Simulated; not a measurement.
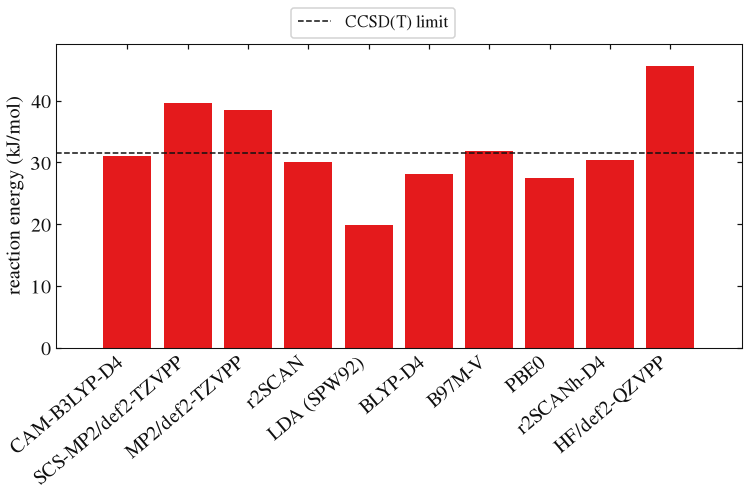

Electronic reaction energy of GeSiH₆S ([SiH3][S][GeH3]) + CH₆SSi (CS[SiH3]) → CH₈GeSSi (CS[SiH2][GeH3]) + SiH₄S ([SiH3]S) (SMILES in brackets) at several levels (functionals in def2-TZVPP unless a basis is named), isolated molecules at PBE0-D4 triple-zeta geometries, minima by their frequencies, no zero-point or thermal terms. The line is frozen-core CCSD(T) at the basis limit (MP2 extrapolated from triple and quadruple zeta, plus CCSD(T) less MP2 in a smaller set). No dispersion term is added to r2SCAN and PBE0. The distance of SCS-MP2/def2-TZVPP and MP2/def2-TZVPP to the limit includes basis error.

### What do zero-point energy and temperature add?

Zero-point change −1.8 kJ/mol; at 298.15 K and 1 bar the CCSD(T) limit plus thermal terms gives an enthalpy of reaction of 30.7 and a free energy of 32.0 kJ/mol (harmonic PBE0-D4 modes, ideal gas).

### What range do the values span, the line included?

From 19.8 kJ/mol (LDA (SPW92)) to 45.6 kJ/mol (HF/def2-QZVPP).

Caveats: no scalar relativity up to krypton; outer-core shells are correlated without core-valence functions, which makes the correlated values less sure; one conformer of each flexible molecule.
